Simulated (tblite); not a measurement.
## Frequency calculation of C5H9FGeO

C5H9FGeO, SMILES FCOC1=[CH][GeH2][CH2]C1, computed with GFN2-xTB harmonic vibrations, gas phase (tblite 0.8.0).

It belongs to a series of runs on one base structure; here: C replaced by Ge.

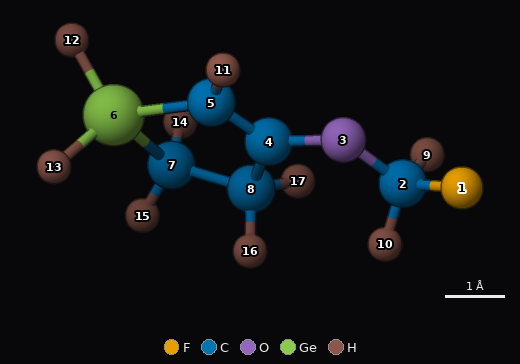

The input geometry (ball-and-stick view, seen at a tilt; atoms are numbered from 1 in the order of the input). Sticks mark near contacts. Bond lengths as drawn: C–C 1.33 to 1.53 Å, C–F 1.36 Å, C–Ge 1.93 to 1.98 Å, C–H 1.07 to 1.10 Å, C–O 1.37 to 1.38 Å and Ge–H 1.50 to 1.51 Å.

Input file:
```
{"job": {"kind": "ir", "xc": "GFN2-xTB", "basis": "xTB"}, "charge": 0, "multiplicity": 1}
F     -3.751638     0.988973    -0.445854
C     -2.663643     0.197840    -0.278268
O     -1.623541     1.025634     0.102613
C     -0.326781     0.592616     0.020524
C      0.668536     1.428730     0.323762
Ge     2.367663     0.542221     0.129640
C      1.427101    -1.188077    -0.101237
C     -0.021362    -0.813217    -0.436704
H     -2.923418    -0.535178     0.505304
H     -2.483859    -0.305586    -1.241285
H      0.459283     2.439363     0.624426
H      3.274709     0.608725     1.326392
H      3.184405     0.990753    -1.053570
H      1.452849    -1.732957     0.842838
H      1.841498    -1.847584    -0.860616
H     -0.171104    -0.857654    -1.519987
H     -0.717698    -1.522572     0.018508
```

The first line tells a small driver script what to run in tblite; the rest is the geometry in Å.

Hardware: 1 CPU thread, shared host.

Run as:
```bash
OMP_NUM_THREADS=1 python <driver script> task.json out
```

The program's output:
```
mode    cm-1     km/mol
  1      24.5      0.48
  2      76.5     11.12
  3     114.3      0.90
  4     144.3      0.55
  5     169.4      2.54
  6     271.4     18.57
  7     384.7      3.99
  8     396.6      8.18
  9     432.5     32.51
 10     462.5      4.65
 11     537.1     27.51
 12     573.8     61.15
 13     603.3     72.56
 14     645.6     54.87
 15     734.0     41.19
 16     742.6     97.19
 17     781.8     21.39
 18     851.0    229.37
 19     875.5     58.98
 20     931.7      5.65
 21    1036.5     50.50
 22    1056.2     65.83
 23    1063.6     52.90
 24    1076.6    104.17
 25    1122.1      6.74
 26    1143.0    179.69
 27    1169.7      2.69
 28    1224.6     49.28
 29    1235.6    143.87
 30    1251.9     22.92
 31    1317.3     25.97
 32    1340.7     31.59
 33    1443.0      3.00
 34    1458.7      2.88
 35    1479.4      4.18
 36    1635.0    237.28
 37    1944.3    300.72
 38    1996.2    509.12
 39    2840.2     47.07
 40    2877.5     38.86
 41    2931.4     24.88
 42    2958.0     43.73
 43    2974.1     48.29
 44    3003.1     27.78
 45    3117.3     18.45
```

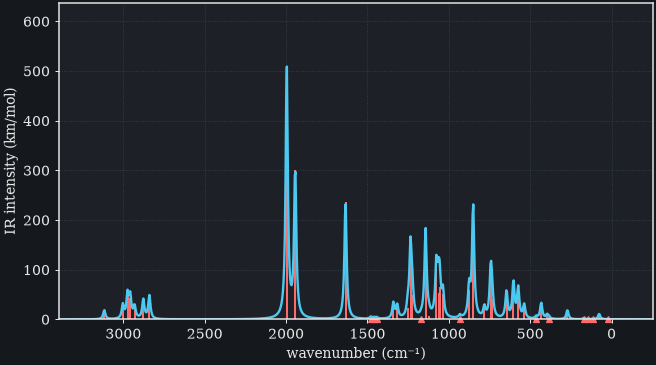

Harmonic infrared spectrum, unscaled: sticks (degenerate modes added up, dark ones marked on the axis) with a Lorentzian envelope of 16 cm⁻¹ full width, scaled to the tallest stick. 45 modes from 24 to 3117 cm⁻¹, none imaginary. The strongest line is at 1996 cm⁻¹ (509 km/mol).

Results in brief:

| quantity | value |
| --- | --- |
| outcome | converged |
| total energy | −706.7923 eV |
| zero-point energy | 77.8390 kcal/mol |
| wall time | 1 s |
| peak memory | 0.18 GiB |

Hardware used: one thread of Arm Neoverse N1. The machine was shared with other jobs.
